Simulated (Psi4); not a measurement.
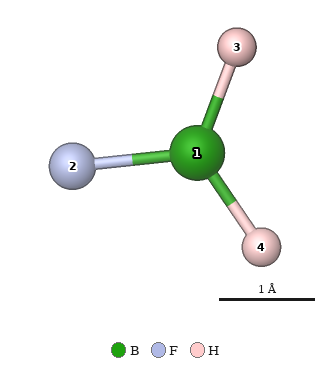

Fig. 1: The structure as given in the input (ball-and-stick view, seen on its broad side; atoms are numbered from 1 in the order of the input).

# Run report: BH2F, frequency calculation

System: BH2F.
Method: r2SCAN/pcseg-1, RKS (Psi4 1.11).

The geometry was optimised with r2SCAN/pcseg-1.

Input (run.py):
```python
import numpy as np
from ase.calculators.psi4 import Psi4
from ase.io import read
from ase.vibrations import Vibrations

mol = read('bfh2.xyz')
calc = Psi4(atoms=mol, method='r2scan', basis='pcseg-1', memory='1600MB', num_threads=1, charge=0, multiplicity=1, label='psi4-calc', reference='rks')
mol.calc = calc

vib = Vibrations(mol, delta=0.005)
vib.run()
vib.summary()
```

File bfh2.xyz:
```
4
BFH2
B     -0.053400     0.025429    -0.040290
F      1.025206    -0.234591     0.688203
H     -1.032126    -0.633377     0.178680
H      0.026264     0.895870    -0.864593
```

Machine: 1 thread of Intel Xeon (Granite Rapids), 64 GiB of memory available, shared host.

Command:
```bash
python run.py
```

What the program printed:
```
gradient() will perform analytic gradient computation.

   => Loading Basis Set <=

    Name: PCSEG-1
    Role: ORBITAL
    Keyword: BASIS

         ---------------------------------------------------------
                                   SCF
                              RKS Reference
                        1 Threads,   1525 MiB Core
         ---------------------------------------------------------

  ==> Geometry <==

    Molecular point group: c1
    Full point group: C1

    Geometry (in Angstrom), charge = 0, multiplicity = 1:

       Center              X                  Y                   Z               Mass
    ------------   -----------------  -----------------  -----------------  -----------------
         B           -0.611606505897     0.147600812289    -0.413297470161    11.009305360000
         F            0.466999494103    -0.112419187711     0.315195529839    18.998403162730
         H           -1.590332505897    -0.511205187711    -0.194327470161     1.007825032230
         H           -0.531942505897     1.018041812289    -1.232600470161     1.007825032230

  Running in c1 symmetry.

  Rotational constants: A =      7.37388  B =      1.05793  C =      0.92519 [cm^-1]
  Rotational constants: A = 221063.28955  B =  31715.81124  C =  27736.47822 [MHz]
  Nuclear repulsion =   27.014814781365885

  Charge       = 0
  Multiplicity = 1
  Electrons    = 16
  Nalpha       = 8
  Nbeta        = 8

  ==> Algorithm <==

  SCF Algorithm Type is DF.
  DIIS enabled.
  MOM disabled.
  Fractional occupation disabled.
  Guess Type is SAD.
  Energy threshold   = 1.00e-08
  Density threshold  = 1.00e-08
  Integral threshold = 1.00e-12

  ==> Primary Basis <==

  Basis Set: PCSEG-1
    Blend: PCSEG-1
    Number of shells: 18
    Number of basis functions: 38
    Number of Cartesian functions: 40
    Spherical Harmonics?: true
    Max angular momentum: 2

  ==> DFT Potential <==

   => LibXC <=

    Version 7.1.2

   => Composite Functional: R2SCAN <=

    r2SCAN Meta-GGA XC Functional  (0.1021/acs.jpclett.0c02405)

    Deriv               =              1
    GGA                 =           TRUE
    Meta                =           TRUE

    Exchange Hybrid     =          FALSE
    MP2 Hybrid          =          FALSE

   => Exchange Functionals <=

    1.0000   XC_MGGA_X_R2SCAN

   => Correlation Functionals <=

    1.0000   XC_MGGA_C_R2SCAN

   => LibXC Density Thresholds  <==

    XC_MGGA_C_R2SCAN:  1.00E-15
    XC_MGGA_X_R2SCAN:  1.00E-11

   => Molecular Quadrature <=

    Radial Scheme          =       TREUTLER
    Pruning Scheme         =           NONE
    Nuclear Scheme         =       TREUTLER

    Blocking Scheme        =         OCTREE
    BS radius alpha        =              1
    Pruning alpha          =              1
    Radial Points          =             75
    Spherical Points       =            302
    Total Points           =          87865
    Total Blocks           =            697
    Max Points             =            255
    Max Functions          =             38
    Weights Tolerance      =       1.00E-15

   => Loading Basis Set <=

    Name: (PCSEG-1 AUX)
    Role: JKFIT
    Keyword: DF_BASIS_SCF

  ==> Integral Setup <==

  DFHelper Memory: AOs need 0.003 GiB; user supplied 0.890 GiB.
  SCF_SUBTYPE=INCORE selected. In-core MEM_DF algorithm will be used.
  Using in-core AOs.

  ==> MemDFJK: Density-Fitted J/K Matrices <==

    J tasked:                   Yes
    K tasked:                    No
    wK tasked:                   No
    Memory [MiB]:               911
    Algorithm:                 Core
    Schwarz Cutoff:           1E-12
    Mask sparsity (%):       0.0000
    Fitting Condition:        1E-10

   => Auxiliary Basis Set <=

  Basis Set: (PCSEG-1 AUX)
    Blend: DEF2-UNIVERSAL-JKFIT
    Number of shells: 62
    Number of basis functions: 188
    Number of Cartesian functions: 222
    Spherical Harmonics?: true
    Max angular momentum: 4

  Cached 100.0% of DFT collocation blocks in 0.227 [GiB].

  Minimum eigenvalue in the overlap matrix is 2.2781721890E-02.
  Reciprocal condition number of the overlap matrix is 5.8064219217E-03.
    Using symmetric orthogonalization.

  ==> Pre-Iterations <==

  SCF Guess: Superposition of Atomic Densities via on-the-fly atomic UHF (no occupation information).

   -------------------------
    Irrep   Nso     Nmo
   -------------------------
     A         38      38
   -------------------------
    Total      38      38
   -------------------------

  ==> Iterations <==

                           Total Energy        Delta E     RMS |[F,P]|

   @DF-RKS iter SAD:  -125.32889598609324   -1.25329e+02   0.00000e+00
   @DF-RKS iter   1:  -125.78022811510468   -4.51332e-01   8.63458e-03 DIIS/ADIIS
   @DF-RKS iter   2:  -125.77373329950413    6.49482e-03   1.08580e-02 DIIS/ADIIS
   @DF-RKS iter   3:  -125.82606563629083   -5.23323e-02   2.62395e-03 DIIS/ADIIS
   @DF-RKS iter   4:  -125.83019843165371   -4.13280e-03   2.25519e-04 DIIS/ADIIS
   @DF-RKS iter   5:  -125.83023710536764   -3.86737e-05   3.52718e-05 DIIS
   @DF-RKS iter   6:  -125.83023800483878   -8.99471e-07   2.81779e-06 DIIS
   @DF-RKS iter   7:  -125.83023801200935   -7.17057e-09   5.47090e-07 DIIS
   @DF-RKS iter   8:  -125.83023801217756   -1.68214e-10   6.04693e-08 DIIS
   @DF-RKS iter   9:  -125.83023801218012   -2.55795e-12   4.37687e-09 DIIS
  Energy and wave function converged.

  ==> Post-Iterations <==

   Electrons on quadrature grid:
      Ntotal   =   16.0000038477 ; deviation = 3.848e-06

    Orbital Energies [Eh]
    ---------------------

    Doubly Occupied:

       1A    -24.497206     2A     -6.700958     3A     -1.190409
       4A     -0.531080     5A     -0.442577     6A     -0.428918
       7A     -0.419355     8A     -0.299628

    Virtual:

       9A     -0.062223    10A      0.094516    11A      0.112627
      12A      0.194171    13A      0.235413    14A      0.289239
      15A      0.308743    16A      0.474129    17A      0.624189
      18A      0.647718    19A      1.028185    20A      1.031054
      21A      1.200088    22A      1.238814    23A      1.444532
      24A      1.522419    25A      1.606380    26A      1.730707
      27A      1.878502    28A      1.994098    29A      2.053213
      30A      2.209800    31A      2.376710    32A      2.422595
      33A      2.495139    34A      2.761810    35A      2.826844
      36A      3.124452    37A      3.284711    38A      3.479425

    Final Occupation by Irrep:
              A
    DOCC [     8 ]
    NA   [     8 ]
    NB   [     8 ]

  @DF-RKS Final Energy:  -125.83023801218012

   => Energetics <=

    Nuclear Repulsion Energy =             27.0148147813658852
    One-Electron Energy =                -226.8142809410053644
    Two-Electron Energy =                  89.1566383841317531
    DFT Exchange-Correlation Energy =     -15.1874102366723918
    Empirical Dispersion Energy =           0.0000000000000000
    VV10 Nonlocal Energy =                  0.0000000000000000
    Total Energy =                       -125.8302380121801178

Computation Completed

Properties will be evaluated at   0.000000,   0.000000,   0.000000 [a0]

Properties computed using the SCF density matrix

 Multipole Moments:

 ------------------------------------------------------------------------------------
     Multipole            Electronic (a.u.)      Nuclear  (a.u.)        Total (a.u.)
 ------------------------------------------------------------------------------------

 L = 1.  Multiply by 2.5417464519 to convert [e a0] to [Debye]
 Dipole X            :          1.6208951           -1.8468522           -0.2259570
 Dipole Y            :         -0.3828514            0.4404347            0.0575833
 Dipole Z            :          1.0845975           -1.2408991           -0.1563016
 Magnitude           :                                                    0.2807180

 ------------------------------------------------------------------------------------

	total time  =          2 seconds =       0.03 minutes

         ------------------------------------------------------------
                                   SCF GRAD
         ------------------------------------------------------------

  ==> Geometry <==

    Molecular point group: c1
    Full point group: C1

    Geometry (in Angstrom), charge = 0, multiplicity = 1:

       Center              X                  Y                   Z               Mass
    ------------   -----------------  -----------------  -----------------  -----------------
         B           -0.611606505897     0.147600812289    -0.413297470161    11.009305360000
         F            0.466999494103    -0.112419187711     0.315195529839    18.998403162730
         H           -1.590332505897    -0.511205187711    -0.194327470161     1.007825032230
         H           -0.531942505897     1.018041812289    -1.232600470161     1.007825032230

  Nuclear repulsion =   27.014814781365885

  ==> Basis Set <==

  Basis Set: PCSEG-1
    Blend: PCSEG-1
    Number of shells: 18
    Number of basis functions: 38
    Number of Cartesian functions: 40
    Spherical Harmonics?: true
    Max angular momentum: 2

  ==> DFJKGrad: Density-Fitted SCF Gradients <==

    Gradient:                    1
    J tasked:                  Yes
    K tasked:                   No
    wK tasked:                  No
    Integrals threads:           1
    Memory [MiB]:             1144
    Schwarz Cutoff:          1E-12
    Fitting Condition:       1E-10

   => Auxiliary Basis Set <=

  Basis Set: (PCSEG-1 AUX)
    Blend: DEF2-UNIVERSAL-JKFIT
    Number of shells: 62
    Number of basis functions: 188
    Number of Cartesian functions: 222
    Spherical Harmonics?: true
    Max angular momentum: 4

  ==> DFT Potential <==

   => LibXC <=

    Version 7.1.2

   => Composite Functional: R2SCAN <=

    r2SCAN Meta-GGA XC Functional  (0.1021/acs.jpclett.0c02405)

    Deriv               =              1
    GGA                 =           TRUE
    Meta                =           TRUE

    Exchange Hybrid     =          FALSE
    MP2 Hybrid          =          FALSE

   => Exchange Functionals <=

    1.0000   XC_MGGA_X_R2SCAN

   => Correlation Functionals <=

    1.0000   XC_MGGA_C_R2SCAN

   => LibXC Density Thresholds  <==

    XC_MGGA_C_R2SCAN:  1.00E-15
    XC_MGGA_X_R2SCAN:  1.00E-11

   => Molecular Quadrature <=

    Radial Scheme          =       TREUTLER
    Pruning Scheme         =           NONE
    Nuclear Scheme         =       TREUTLER

    Blocking Scheme        =         OCTREE
    BS radius alpha        =              1
    Pruning alpha          =              1
    Radial Points          =             75
    Spherical Points       =            302
    Total Points           =          87865
    Total Blocks           =            697
    Max Points             =            255
    Max Functions          =             38
    Weights Tolerance      =       1.00E-15

  -Total Gradient:
     Atom            X                  Y                   Z
    ------   -----------------  -----------------  -----------------
       1       -0.000302465816     0.001278949340    -0.001550378120
       2       -0.000970277411    -0.000207984289    -0.000172795378
       3        0.000605043196    -0.000214134964     0.000533310858
       4        0.000082376291    -0.000714326164     0.000795035699

	total time  =          1 seconds =       0.02 minutes
```

Standard output:
```
---------------------
  #    meV     cm^-1
---------------------
  0    5.3i     42.4i
  1    1.9i     15.6i
  2    0.2i      1.5i
  3    0.5       4.3
  4    1.6      13.3
  5    8.9      71.8
  6  127.4    1027.9
  7  134.8    1087.5
  8  145.5    1173.6
  9  166.8    1344.9
 10  323.7    2611.1
 11  337.5    2722.0
---------------------
Zero-point energy: 0.623 eV
```

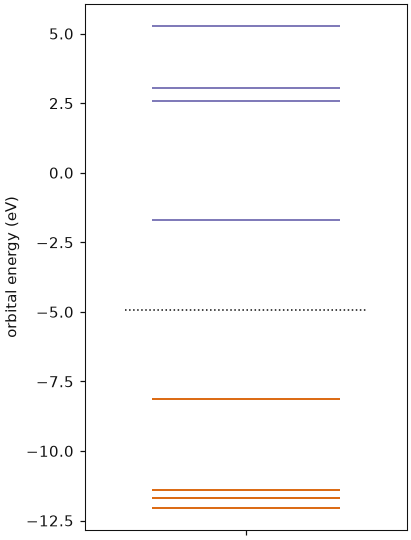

Fig. 2: Orbital energies near the frontier; the dotted line parts filled from empty levels, and levels within 0.02 eV of each other stand side by side. Highest filled −8.15 eV, lowest empty −1.70 eV, 6.45 eV apart.

Results in brief:

- outcome: converged
- total energy: −125.830240 hartree
- basis functions: 38
- HOMO: −8.15 eV
- LUMO: −1.70 eV
- dipole moment: 0.71 D
- wall time: 62 s
- peak memory: 0.76 GiB
